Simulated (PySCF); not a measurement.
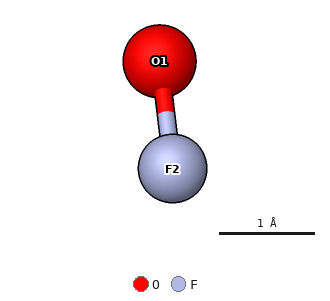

**Figure 1.** The structure (ball-and-stick view, seen at an oblique angle; atoms are numbered from 1 in the order of the input). Bond lengths as drawn: F–O 1.30 Å.

**Single-point calculation of OF**

- system: OF (Oxygen monofluoride), multiplicity 2
- method: NEVPT2/3-21G, ROHF, sfX2C (PySCF 2.14.0)

The geometry comes from this level: GFN2-xTB. Figures and captions count atoms from 1; the log counts them from 0 in places.

Input (run.py)
```python
from pyscf import gto, scf, mcscf, mrpt

molecule = gto.Mole()
molecule.atom = '''
O    0.000000   0.000000   0.000000
F    0.000000   0.000000   1.298450
'''
molecule.max_memory = 1860
molecule.basis = '3-21g'
molecule.spin = 1
molecule.verbose = 4
molecule.build()

calc0 = scf.ROHF(molecule)
calc0 = calc0.sfx2c1e()
calc0.max_cycle = 100
calc0.kernel()
if not calc0.converged:
    calc0 = calc0.newton().run(calc0.mo_coeff, calc0.mo_occ)

cas = mcscf.CASSCF(calc0, 7, 7)
cas.fix_spin_(ss=0.75)
cas.natorb = True
cas.kernel()
e_pt2 = mrpt.NEVPT(cas).kernel()
energy = cas.e_tot + e_pt2
print('E = %.10f Eh' % energy)
dip = calc0.dip_moment()
pop, q = calc0.mulliken_pop()
```

Machine: 1 thread of Arm Neoverse V2, 24 GiB of memory available, shared host.

Run as:
```bash
OMP_NUM_THREADS=1 python run.py
```

The program's output
```
PySCF version 2.14.0

[INPUT] num. atoms = 2
[INPUT] num. electrons = 17
[INPUT] charge = 0
[INPUT] spin (= nelec alpha-beta = 2S) = 1
[INPUT] symmetry False subgroup None
[INPUT] Mole.unit = angstrom
[INPUT] Symbol           X                Y                Z      unit          X                Y                Z       unit  Magmom
[INPUT]  1 O      0.000000000000   0.000000000000   0.000000000000 AA    0.000000000000   0.000000000000   0.000000000000 Bohr   0.0
[INPUT]  2 F      0.000000000000   0.000000000000   1.298450000000 AA    0.000000000000   0.000000000000   2.453714886442 Bohr   0.0

nuclear repulsion = 29.3432624946975
number of shells = 10
number of NR pGTOs = 30
number of NR cGTOs = 18
basis = 3-21g
ecp = {}

******** <class 'pyscf.x2c.sfx2c1e.sfX2C1eROHF'> ********
method = sfX2C1eROHF
initial guess = minao
damping factor = 0
level_shift factor = 0
DIIS = <class 'pyscf.scf.diis.CDIIS'>
diis_start_cycle = 1
diis_space = 8
diis_damp = 0
SCF conv_tol = 1e-09
SCF conv_tol_grad = None
SCF max_cycles = 100
direct_scf = True
direct_scf_tol = 1e-13
num. doubly occ = 8  num. singly occ = 1

******** <class 'pyscf.x2c.sfx2c1e.SpinFreeX2CHelper'> ********
approx = 1e
xuncontract = 1
Set gradient conv threshold to 3.16228e-05
init E= -173.121156111099
  HOMO = -0.317582400102373  LUMO = 0.0929626899638536  gap/eV = 11.17150
cycle= 1 E= -173.27765711499  delta_E= -0.157  |g|= 0.276  |ddm|= 1.14
  HOMO = -0.298328084546862  LUMO = 0.262907058710769  gap/eV = 15.27199
cycle= 2 E= -173.303515943543  delta_E= -0.0259  |g|= 0.0897  |ddm|= 0.207
  HOMO = -0.261938838065547  LUMO = 0.305819933262255  gap/eV = 15.44950
cycle= 3 E= -173.307416442793  delta_E= -0.0039  |g|= 0.0323  |ddm|= 0.0682
  HOMO = -0.266055914573994  LUMO = 0.30346128063917  gap/eV = 15.49735
cycle= 4 E= -173.308492977512  delta_E= -0.00108  |g|= 0.0148  |ddm|= 0.0412
  HOMO = -0.264903222039568  LUMO = 0.305081849196724  gap/eV = 15.51008
cycle= 5 E= -173.308688427389  delta_E= -0.000195  |g|= 0.00379  |ddm|= 0.0223
  HOMO = -0.263878471952065  LUMO = 0.304966759792454  gap/eV = 15.47907
cycle= 6 E= -173.308693159996  delta_E= -4.73e-06  |g|= 0.00233  |ddm|= 0.00291
  HOMO = -0.264293695960647  LUMO = 0.304982592938931  gap/eV = 15.49080
cycle= 7 E= -173.308694459421  delta_E= -1.3e-06  |g|= 0.000289  |ddm|= 0.00148
  HOMO = -0.264239539389938  LUMO = 0.304978279421064  gap/eV = 15.48921
cycle= 8 E= -173.308694478232  delta_E= -1.88e-08  |g|= 2.23e-05  |ddm|= 0.000162
  HOMO = -0.264234297400892  LUMO = 0.304978179523967  gap/eV = 15.48906
cycle= 9 E= -173.30869447833  delta_E= -9.81e-11  |g|= 1.66e-06  |ddm|= 1.06e-05
  HOMO = -0.264234711578662  LUMO = 0.304977977742906  gap/eV = 15.48907
Extra cycle  E= -173.308694478331  delta_E= -6.82e-13  |g|= 5.85e-07  |ddm|= 9.3e-07
converged SCF energy = -173.308694478331

******** <class 'pyscf.mcscf.mc1step.CASSCF'> ********
CAS (4e+3e, 7o), ncore = 5, nvir = 6
max_cycle_macro = 50
max_cycle_micro = 4
conv_tol = 1e-07
conv_tol_grad = None
orbital rotation max_stepsize = 0.02
orbital rotation threshold for CI restart = 0.01
augmented hessian ah_max_cycle = 30
augmented hessian ah_conv_tol = 1e-12
augmented hessian ah_linear dependence = 1e-14
augmented hessian ah_level shift = 1e-08
augmented hessian ah_start_tol = 2.5
augmented hessian ah_start_cycle = 3
augmented hessian ah_grad_trust_region = 3
kf_trust_region = 3
kf_interval = 4
ci_response_space = 4
ci_grad_trust_region = 3
with_dep4 0
natorb = True
canonicalization = True
sorting_mo_energy = False
ao2mo_level = 2
internal_rotation = False
******** <class 'pyscf.fci.addons.SpinPenaltyFCISolver'> ********
max. cycles = 50
conv_tol = 1e-08
davidson only = True
linear dependence = 1e-12
level shift = 0.001
max iter space = 12
nroots = 1
pspace_size = 400
spin = None
CASCI E = -173.374237050963  S^2 = 0.7500000
Set conv_tol_grad to 0.000316228
macro iter   1 ( 21 JK    4 micro), CASSCF E = -173.399589359422  dE = -2.53523085e-02  S^2 = 0.7500000
               |grad[o]|=0.0987  |grad[c]|=0.0904  |ddm|=0.0237  |maxRot[o]|=0.236
macro iter   2 ( 21 JK    4 micro), CASSCF E = -173.401912191809  dE = -2.32283239e-03  S^2 = 0.7500000
               |grad[o]|=0.0349  |grad[c]|=0.0217  |ddm|=0.00423  |maxRot[o]|=0.254
macro iter   3 ( 21 JK    4 micro), CASSCF E = -173.403579725237  dE = -1.66753343e-03  S^2 = 0.7500000
               |grad[o]|=0.00866  |grad[c]|=0.0234  |ddm|=0.00319  |maxRot[o]|=0.271
macro iter   4 ( 21 JK    4 micro), CASSCF E = -173.404551564705  dE = -9.71839468e-04  S^2 = 0.7500000
               |grad[o]|=0.00619  |grad[c]|=0.0191  |ddm|=0.00402  |maxRot[o]|=0.194
macro iter   5 ( 21 JK    4 micro), CASSCF E = -173.404824481098  dE = -2.72916393e-04  S^2 = 0.7500000
               |grad[o]|=0.00485  |grad[c]|=0.0151  |ddm|=0.0023  |maxRot[o]|=0.0939
macro iter   6 ( 21 JK    4 micro), CASSCF E = -173.404938886527  dE = -1.14405428e-04  S^2 = 0.7500000
               |grad[o]|=0.00357  |grad[c]|=0.0153  |ddm|=0.00113  |maxRot[o]|=0.107
macro iter   7 ( 21 JK    4 micro), CASSCF E = -173.405223404135  dE = -2.84517608e-04  S^2 = 0.7500000
               |grad[o]|=0.00327  |grad[c]|=0.0132  |ddm|=0.00213  |maxRot[o]|=0.129
macro iter   8 ( 21 JK    4 micro), CASSCF E = -173.405239047677  dE = -1.56435419e-05  S^2 = 0.7500000
               |grad[o]|=0.00412  |grad[c]|=0.0126  |ddm|=0.00058  |maxRot[o]|=0.0202
macro iter   9 ( 21 JK    4 micro), CASSCF E = -173.405240776755  dE = -1.72907775e-06  S^2 = 0.7500000
               |grad[o]|=0.00348  |grad[c]|=0.012  |ddm|=0.000395  |maxRot[o]|=0.00387
macro iter  10 ( 21 JK    4 micro), CASSCF E = -173.405239442987  dE =  1.33376767e-06  S^2 = 0.7500000
               |grad[o]|=0.00344  |grad[c]|=0.0119  |ddm|=0.000419  |maxRot[o]|=0.00478
macro iter  11 ( 21 JK    4 micro), CASSCF E = -173.405546499990  dE = -3.07057003e-04  S^2 = 0.7500000
               |grad[o]|=0.00346  |grad[c]|=0.00404  |ddm|=0.000798  |maxRot[o]|=0.0672
macro iter  12 ( 20 JK    4 micro), CASSCF E = -173.405595895174  dE = -4.93951835e-05  S^2 = 0.7500000
               |grad[o]|=0.00298  |grad[c]|=0.00533  |ddm|=0.000589  |maxRot[o]|=0.0209
macro iter  13 ( 17 JK    4 micro), CASSCF E = -173.405600693011  dE = -4.79783773e-06  S^2 = 0.7500000
               |grad[o]|=0.00212  |grad[c]|=0.00506  |ddm|=0.00043  |maxRot[o]|=0.0151
macro iter  14 ( 17 JK    4 micro), CASSCF E = -173.405600601714  dE =  9.12968972e-08  S^2 = 0.7500000
               |grad[o]|=0.00214  |grad[c]|=0.00604  |ddm|=0.000413  |maxRot[o]|=0.00575
macro iter  15 ( 21 JK    4 micro), CASSCF E = -173.405699707543  dE = -9.91058284e-05  S^2 = 0.7500000
               |grad[o]|=0.00207  |grad[c]|=0.0022  |ddm|=0.000296  |maxRot[o]|=0.0413
macro iter  16 ( 12 JK    3 micro), CASSCF E = -173.405719853011  dE = -2.01454685e-05  S^2 = 0.7500000
               |grad[o]|=0.000904  |grad[c]|=0.000491  |ddm|=0.000406  |maxRot[o]|=0.0205
macro iter  17 (  8 JK    2 micro), CASSCF E = -173.405722260985  dE = -2.40797348e-06  S^2 = 0.7500000
               |grad[o]|=0.000325  |grad[c]|=0.000167  |ddm|=0.000203  |maxRot[o]|=0.00775
macro iter  18 (  4 JK    1 micro), CASSCF E = -173.405722402860  dE = -1.41874835e-07  S^2 = 0.7500000
               |grad[o]|=8.77e-05  |grad[c]|=0.000236  |ddm|=3.85e-05  |maxRot[o]|=0.00204
macro iter  19 (  3 JK    1 micro), CASSCF E = -173.405722410759  dE = -7.89944465e-09  S^2 = 0.7500000
               |grad[o]|=3.58e-05  |grad[c]|=7.76e-05  |ddm|=2.3e-05  |maxRot[o]|=0.000352
1-step CASSCF converged in  19 macro (333 JK  67 micro) steps
CASSCF canonicalization
Natural occ [1.99045711 1.97904049 1.94164193 1.01353404 0.06094023 0.00753561
 0.0068506 ]
Natural orbital (expansion on meta-Lowdin AOs) in CAS space
               #1        #2        #3        #4        #5
0 O 1s           0.00571   0.00000   0.00204  -0.00000   0.00034
0 O 2s           0.36710   0.00000   0.06461  -0.00000   0.20617
0 O 3s           0.00474   0.00000   0.02297  -0.00000   0.04388
0 O 2px          0.26326   0.35743   0.00126   0.88792  -0.00016
0 O 2py          0.87294  -0.10779   0.00416  -0.26777  -0.00054
0 O 2pz         -0.04976  -0.00000  -0.64346   0.00000   0.72943
0 O 3px         -0.00177   0.00394   0.00016  -0.02507  -0.00322
0 O 3py         -0.00587  -0.00119   0.00053   0.00756  -0.01067
0 O 3pz          0.00107   0.00000   0.03849  -0.00000  -0.07147
1 F 1s          -0.00115   0.00000   0.00152  -0.00000  -0.00138
1 F 2s          -0.04030  -0.00000  -0.00278   0.00000  -0.21208
1 F 3s          -0.00504  -0.00000   0.01596   0.00000  -0.05200
1 F 2px         -0.04420   0.88817  -0.00017  -0.35721   0.00015
1 F 2py         -0.14655  -0.26785  -0.00057   0.10772   0.00051
1 F 2pz         -0.07867  -0.00000   0.76105  -0.00000   0.59943
1 F 3px         -0.00141  -0.00455   0.00004   0.00338   0.00008
1 F 3py         -0.00467   0.00137   0.00013  -0.00102   0.00027
1 F 3pz          0.00602   0.00000  -0.01730   0.00000  -0.10610
               #6        #7
0 O 1s          -0.00152   0.00000
0 O 2s           0.00716  -0.00000
0 O 3s          -0.35164   0.00000
0 O 2px         -0.00226   0.00672
0 O 2py         -0.00750  -0.00203
0 O 2pz          0.00599   0.00000
0 O 3px         -0.26542   0.35375
0 O 3py         -0.88012  -0.10668
0 O 3pz          0.09852   0.00000
1 F 1s          -0.00001  -0.00000
1 F 2s          -0.00266  -0.00000
1 F 3s          -0.04264   0.00000
1 F 2px         -0.00101   0.00029
1 F 2py         -0.00334  -0.00009
1 F 2pz          0.01254  -0.00000
1 F 3px         -0.03884   0.88964
1 F 3py         -0.12878  -0.26829
1 F 3pz          0.03659   0.00000
<CAS-nat-orb|mo-hf>  6      8        0.84141618
<CAS-nat-orb|mo-hf>  7      6        0.99371954
<CAS-nat-orb|mo-hf>  8      7        0.95258626
<CAS-nat-orb|mo-hf>  9      9        0.99362807
<CAS-nat-orb|mo-hf>  10     10       0.96798076
<CAS-nat-orb|mo-hf>  11     11       0.92805533
<CAS-nat-orb|mo-hf>  12     12       0.53850981
<CAS-nat-orb|mo-hf>  12     15       0.84249718
CASSCF energy = -173.405722410759
CASCI E = -173.405722410759  E(CI) = -17.1956728184866  S^2 = 0.7500000

******** <class 'pyscf.mrpt.nevpt2.NEVPT'> ********
NEVPT2 (4e+3e, 7o), ncore = 5, nvir = 6
root = 0
Natural occ [1.99045711 1.97904049 1.94164193 1.01353404 0.06094023 0.00753561
 0.0068506 ]
Natural orbital (expansion on meta-Lowdin AOs) in CAS space
               #1        #2        #3        #4        #5
0 O 1s           0.00571   0.00000   0.00204  -0.00000   0.00034
0 O 2s           0.36710   0.00000   0.06461  -0.00000   0.20617
0 O 3s           0.00474   0.00000   0.02297  -0.00000   0.04388
0 O 2px          0.26326   0.35743   0.00126   0.88792  -0.00016
0 O 2py          0.87294  -0.10779   0.00416  -0.26777  -0.00054
0 O 2pz         -0.04976  -0.00000  -0.64346   0.00000   0.72943
0 O 3px         -0.00177   0.00394   0.00016  -0.02507  -0.00322
0 O 3py         -0.00587  -0.00119   0.00053   0.00756  -0.01067
0 O 3pz          0.00107   0.00000   0.03849  -0.00000  -0.07147
1 F 1s          -0.00115   0.00000   0.00152  -0.00000  -0.00138
1 F 2s          -0.04030  -0.00000  -0.00278   0.00000  -0.21208
1 F 3s          -0.00504  -0.00000   0.01596   0.00000  -0.05200
1 F 2px         -0.04420   0.88817  -0.00017  -0.35721   0.00015
1 F 2py         -0.14655  -0.26785  -0.00057   0.10772   0.00051
1 F 2pz         -0.07867  -0.00000   0.76105  -0.00000   0.59943
1 F 3px         -0.00141  -0.00455   0.00004   0.00338   0.00008
1 F 3py         -0.00467   0.00137   0.00013  -0.00102   0.00027
1 F 3pz          0.00602   0.00000  -0.01730   0.00000  -0.10610
               #6        #7
0 O 1s          -0.00152   0.00000
0 O 2s           0.00716  -0.00000
0 O 3s          -0.35164   0.00000
0 O 2px         -0.00226   0.00672
0 O 2py         -0.00750  -0.00203
0 O 2pz          0.00599   0.00000
0 O 3px         -0.26542   0.35375
0 O 3py         -0.88012  -0.10668
0 O 3pz          0.09852   0.00000
1 F 1s          -0.00001  -0.00000
1 F 2s          -0.00266  -0.00000
1 F 3s          -0.04264   0.00000
1 F 2px         -0.00101   0.00029
1 F 2py         -0.00334  -0.00009
1 F 2pz          0.01254  -0.00000
1 F 3px         -0.03884   0.88964
1 F 3py         -0.12878  -0.26829
1 F 3pz          0.03659   0.00000
<CAS-nat-orb|mo-hf>  6      8        0.84141618
<CAS-nat-orb|mo-hf>  7      6        0.99371954
<CAS-nat-orb|mo-hf>  8      7        0.95258626
<CAS-nat-orb|mo-hf>  9      9        0.99362807
<CAS-nat-orb|mo-hf>  10     10       0.96798076
<CAS-nat-orb|mo-hf>  11     11       0.92805533
<CAS-nat-orb|mo-hf>  12     12       0.53850981
<CAS-nat-orb|mo-hf>  12     15       0.84249718
Sr    (-1)',   E = -0.01929090100553
Si    (+1)',   E = -0.00203381922654
Sijrs (0)  ,   E = -0.02444345114104
Sijr  (+1) ,   E = -0.00303951333143
Srsi  (-1) ,   E = -0.01957856626028
Srs   (-2) ,   E = -0.00448701973498
Sij   (+2) ,   E = -0.00242701864072
Sir   (0)' ,   E = -0.04626963979530
Nevpt2 Energy = -0.121569929135827
E = -173.5272923399 Eh
Dipole moment(X, Y, Z, Debye): -0.00000, -0.00000, -0.36348
 ** Mulliken pop  **
pop of  0 O 1s            1.98683
pop of  0 O 2s            0.47767
pop of  0 O 3s            1.48034
pop of  0 O 2px           0.56958
pop of  0 O 2py           0.94573
pop of  0 O 2pz           0.42201
pop of  0 O 3px           0.57859
pop of  0 O 3py           0.97842
pop of  0 O 3pz           0.41203
pop of  1 F 1s            1.98544
pop of  1 F 2s            0.46117
pop of  1 F 3s            1.53704
pop of  1 F 2px           0.91328
pop of  1 F 2py           0.96345
pop of  1 F 2pz           0.55193
pop of  1 F 3px           1.02191
pop of  1 F 3py           1.02903
pop of  1 F 3pz           0.68554
 ** Mulliken atomic charges  **
charge of    0O =      0.14879
charge of    1F =     -0.14879
```

Results in brief

- outcome: converged
- total energy: −173.527292 hartree
- SCF energy: −173.308694 hartree
- correlation energy: −0.218598 hartree
- basis functions: 18
- ⟨S²⟩: 0.750
- wall time: 2.6 s
- peak memory: 0.12 GiB
